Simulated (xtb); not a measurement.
**RbF: geometry relaxation (part 1 of 2)**

RbF, computed with GFN2-xTB (xtb 6.7.1 later snapshot).

The geometry comes from this level: PBE0-D4/def2-TZVP.

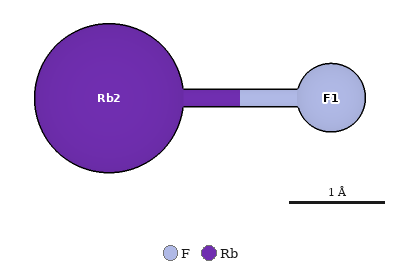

**Figure 1.** The input geometry (ball-and-stick view, seen on its broad side; atoms are numbered from 1 in the order of the input). Sticks mark near contacts.

**The input (struc.xyz)**
```
2
FRb
F      0.00000000     0.00000000    -0.07097000
Rb     0.00000000     0.00000000     2.26856000
```

**File input.inp**
```
$chrg 0
$spin 0
$end
```

Machine: 1 thread of Arm Neoverse N1, 54 GiB of memory available, shared host.

Command:
```bash
xtb struc.xyz -o vtight -I input.inp > run.log 2> xtb.err
```

**Log**
```
* xtb version 6.7.1
   ID    Z sym.   atoms
    1    9 F      1
    2   37 Rb     2

           -------------------------------------------------
          |                Calculation Setup                |
           -------------------------------------------------

          program call               : xtb struc.xyz -o vtight -I input.inp
          coordinate file            : struc.xyz
          omp threads                :                     1

           -------------------------------------------------
          |                 G F N 2 - x T B                 |
           -------------------------------------------------

      * Hamiltonian:
        H0-scaling (s, p, d)           1.850000    2.230000    2.230000
        zeta-weighting                 0.500000
      * Dispersion:
        s8                             2.700000
        a1                             0.520000
        a2                             5.000000
        s9                             5.000000
      * Repulsion:
        kExp                           1.500000    1.000000
        rExp                           1.000000
      * Coulomb:
        alpha                          2.000000
        third order                    shell-resolved
        anisotropic                    true
        a3                             3.000000
        a5                             4.000000
        cn-shift                       1.200000
        cn-exp                         4.000000
        max-rad                        5.000000

          ...................................................
          :                      SETUP                      :
          :.................................................:
          :  # basis functions                   8          :
          :  # atomic orbitals                   8          :
          :  # shells                            4          :
          :  # electrons                         8          :
          :  max. iterations                   250          :
          :  Hamiltonian                  GFN2-xTB          :
          :  restarted?                      false          :
          :  GBSA solvation                  false          :
          :  PC potential                    false          :
          :  electronic temp.          300.0000000     K    :
          :  accuracy                    1.0000000          :
          :  -> integral cutoff          0.2500000E+02      :
          :  -> integral neglect         0.1000000E-07      :
          :  -> SCF convergence          0.1000000E-05 Eh   :
          :  -> wf. convergence          0.1000000E-03 e    :
          :  Broyden damping             0.4000000          :
          :  net charge                          0          :
          :  unpaired electrons                  0          :
          ...................................................

 iter      E             dE          RMSdq      gap      omega  full diag
   1     -4.7227863 -0.472279E+01  0.298E+01    0.32       0.0  T
   2     -4.9574929 -0.234707E+00  0.923E+00    6.91       1.0  T
   3     -4.9770223 -0.195294E-01  0.955E+00    3.05       1.0  T
   4     -4.9756916  0.133068E-02  0.967E+00    3.27       1.0  T
   5     -4.9840085 -0.831687E-02  0.242E+00    2.21       1.0  T
   6     -4.2343460  0.749662E+00  0.240E+01    0.18       1.0  T
   7     -4.1692534  0.650926E-01  0.252E+01    0.16       1.0  T
   8     -4.1822620 -0.130086E-01  0.249E+01    0.16       1.0  T
   9     -4.4365827 -0.254321E+00  0.200E+01    0.23       1.0  T
  10     -4.6460523 -0.209470E+00  0.152E+01    0.31       1.0  T
  11     -4.6225761  0.234762E-01  0.158E+01    0.30       1.0  T
  12     -4.9917886 -0.369213E+00  0.109E+00    1.03       1.0  T
  13     -4.8363317  0.155457E+00  0.101E+01    0.44       1.0  T
  14     -4.9110463 -0.747146E-01  0.727E+00    0.54       1.0  T
  15     -4.8421322  0.689141E-01  0.100E+01    0.47       1.0  T
  16     -4.8465298 -0.439764E-02  0.989E+00    0.48       1.0  T
  17     -4.7486824  0.978475E-01  0.130E+01    0.45       1.0  T
  18     -4.7580561 -0.937370E-02  0.128E+01    0.49       1.0  T
  19     -4.7605100 -0.245390E-02  0.128E+01    0.56       1.0  T
  20     -4.8996798 -0.139170E+00  0.818E+00    0.75       1.0  T
  21     -4.9773208 -0.776410E-01  0.384E+00    0.95       1.0  T
  22     -4.9928036 -0.154827E-01  0.126E+00    1.24       1.0  T
  23     -4.9928048 -0.119764E-05  0.312E-01    1.17       1.0  T
  24     -4.9919337  0.871107E-03  0.653E-01    1.02       1.0  T
  25     -4.9895948  0.233884E-02  0.136E+00    0.95       1.0  T
  26     -4.9890586  0.536209E-03  0.153E+00    0.94       1.0  T
  27     -4.9903142 -0.125558E-02  0.129E+00    0.98       1.0  T
  28     -4.9915128 -0.119860E-02  0.944E-01    1.02       1.0  T
  29     -4.9920171 -0.504318E-03  0.742E-01    1.05       1.0  T
  30     -4.9923263 -0.309211E-03  0.583E-01    1.07       1.0  T
  31     -4.9925730 -0.246704E-03  0.412E-01    1.10       1.0  T
  32     -4.9927213 -0.148235E-03  0.256E-01    1.12       1.0  T
  33     -4.9927850 -0.636965E-04  0.143E-01    1.14       1.0  T
  34     -4.9928060 -0.210313E-04  0.724E-02    1.15       1.0  T
  35     -4.9928116 -0.564097E-05  0.342E-02    1.16       2.1  T
  36     -4.9928130 -0.140008E-05  0.124E-02    1.16       5.7  T
  37     -4.9928132 -0.203507E-06  0.231E-03    1.16      30.6  T
  38     -4.9928132 -0.696708E-08  0.315E-04    1.16     224.3  T
  39     -4.9928132 -0.126568E-09  0.515E-06    1.16   13724.3  T

   *** convergence criteria satisfied after 39 iterations ***

         #    Occupation            Energy/Eh            Energy/eV
      -------------------------------------------------------------
         1        2.0000           -0.6303418             -17.1525
         2        2.0000           -0.3431230              -9.3369
         3        2.0000           -0.3419430              -9.3047
         4        2.0000           -0.3419430              -9.3047 (HOMO)
         5                         -0.2991952              -8.1415 (LUMO)
         6                         -0.1215503              -3.3076
         7                         -0.1215503              -3.3076
         8                          0.0687029               1.8695
      -------------------------------------------------------------
                  HL-Gap            0.0427477 Eh            1.1632 eV
             Fermi-level           -0.3201968 Eh           -8.7130 eV

 SCC (total)                   0 d,  0 h,  0 min,  0.003 sec
 SCC setup                      ...        0 min,  0.000 sec (  2.151%)
 Dispersion                     ...        0 min,  0.000 sec (  0.641%)
 classical contributions        ...        0 min,  0.000 sec (  0.167%)
 integral evaluation            ...        0 min,  0.000 sec (  3.427%)
 iterations                     ...        0 min,  0.003 sec ( 86.755%)
 molecular gradient             ...        0 min,  0.000 sec (  4.830%)
 printout                       ...        0 min,  0.000 sec (  1.591%)

         :::::::::::::::::::::::::::::::::::::::::::::::::::::
         ::                     SUMMARY                     ::
         :::::::::::::::::::::::::::::::::::::::::::::::::::::
         :: total energy              -4.991588840478 Eh    ::
         :: gradient norm              0.011744952438 Eh/a0 ::
         :: HOMO-LUMO gap              1.163225281810 eV    ::
         ::.................................................::
         :: SCC energy                -4.992813242997 Eh    ::
         :: -> isotropic ES            0.110692599134 Eh    ::
         :: -> anisotropic ES          0.009425117966 Eh    ::
         :: -> anisotropic XC          0.000368985446 Eh    ::
         :: -> dispersion             -0.000341253517 Eh    ::
         :: repulsion energy           0.001224402519 Eh    ::
         :: add. restraining           0.000000000000 Eh    ::
         :: total charge               0.000000000446 e     ::
         :::::::::::::::::::::::::::::::::::::::::::::::::::::

      -----------------------------------------------------------
     |                   =====================                   |
     |                        A N C O P T                        |
     |                   =====================                   |
     |               Approximate Normal Coordinate               |
     |                Rational Function Optimizer                |
      -----------------------------------------------------------

          ...................................................
          :                      SETUP                      :
          :.................................................:
          :   optimization level         verytight          :
          :   max. optcycles                   200          :
          :   ANC micro-cycles                  20          :
          :   degrees of freedom                 1          :
          :.................................................:
          :   RF solver                   davidson          :
          :   write xtbopt.log                true          :
          :   linear (good luck)              true          :
          :   energy convergence         0.1000000E-06 Eh   :
          :   grad. convergence          0.2000000E-03 Eh/α :
          :   maximum RF displ.          1.0000000          :
          :   Hlow (freq-cutoff)         0.1000000E-01      :
          :   Hmax (freq-cutoff)         5.0000000          :
          :   S6 in model hess.         20.0000000          :
          ...................................................

generating ANC from exact Hessian ...
Using Lindh-Hessian (1995)
 Shifting diagonal of input Hessian by    0.0000000000000000
 Lowest  eigenvalues of input Hessian
    0.000000    0.000000    0.000000    0.000000    0.000000    0.094106
 Highest eigenvalues
    0.000000    0.000000    0.000000    0.000000    0.000000    0.094106

........................................................................
.............................. CYCLE    1 ..............................
........................................................................

 iter      E             dE          RMSdq      gap      omega  full diag
   1     -4.9928132 -0.499281E+01  0.390E-06    1.16       0.0  T
   2     -4.9928132  0.124345E-13  0.398E-06    1.16   17769.7  T
   3     -4.9928132 -0.373035E-13  0.978E-07    1.16   72297.3  T
     SCC iter.                  ...        0 min,  0.000 sec
     gradient                   ...        0 min,  0.000 sec
 * total energy  :    -4.9915888 Eh     change       -0.4796163E-13 Eh
   gradient norm :     0.0117450 Eh/α   predicted     0.0000000E+00 (-100.00%)
   displ. norm   :     0.1229193 α      lambda       -0.1443682E-02
   maximum displ.:     0.1229193 α      in ANC's #1, #1, #1, ...

........................................................................
.............................. CYCLE    2 ..............................
........................................................................

 iter      E             dE          RMSdq      gap      omega  full diag
   1     -4.9941417 -0.499414E+01  0.119E+00    1.38       0.0  T
   2     -4.9939325  0.209219E-03  0.924E-01    0.93       1.0  T
   3     -4.9948748 -0.942334E-03  0.503E-01    1.22       1.0  T
   4     -4.9950821 -0.207224E-03  0.260E-02    1.11       2.7  T
   5     -4.9950814  0.691916E-06  0.259E-02    1.12       2.7  T
   6     -4.9950820 -0.666236E-06  0.557E-03    1.11      12.7  T
   7     -4.9950821 -0.353883E-07  0.787E-04    1.11      89.8  T
   8     -4.9950821 -0.465069E-09  0.326E-04    1.11     216.8  T
     SCC iter.                  ...        0 min,  0.000 sec
     gradient                   ...        0 min,  0.000 sec
 * total energy  :    -4.9926650 Eh     change       -0.1076135E-02 Eh
   gradient norm :     0.0051558 Eh/α   predicted    -0.7327474E-03 ( -31.91%)
   displ. norm   :     0.0953054 α      lambda       -0.4913703E-03
   maximum displ.:     0.0953054 α      in ANC's #1, #1, #1, ...

........................................................................
.............................. CYCLE    3 ..............................
........................................................................

 iter      E             dE          RMSdq      gap      omega  full diag
   1     -4.9962340 -0.499623E+01  0.947E-01    1.28       0.0  T
   2     -4.9963658 -0.131819E-03  0.636E-01    0.92       1.0  T
   3     -4.9967577 -0.391902E-03  0.357E-01    1.13       1.0  T
   4     -4.9968475 -0.898293E-04  0.192E-02    1.05       3.7  T
   5     -4.9968474  0.146714E-06  0.180E-02    1.06       3.9  T
   6     -4.9968477 -0.295766E-06  0.301E-03    1.06      23.5  T
   7     -4.9968477 -0.909609E-08  0.613E-04    1.06     115.3  T
   8     -4.9968477 -0.340280E-09  0.123E-04    1.06     572.8  T
     SCC iter.                  ...        0 min,  0.000 sec
     gradient                   ...        0 min,  0.000 sec
 * total energy  :    -4.9927839 Eh     change       -0.1188872E-03 Eh
   gradient norm :     0.0032982 Eh/α   predicted    -0.2479177E-03 ( 108.53%)
   displ. norm   :     0.0371309 α      lambda       -0.1224677E-03
   maximum displ.:     0.0371309 α      in ANC's #1, #1, #1, ...

........................................................................
.............................. CYCLE    4 ..............................
........................................................................
```

Cost: the xtb run behind this (2 atoms in its input) took 0.04 s of wall time on one thread of Arm Neoverse N1. The machine was shared with other jobs.
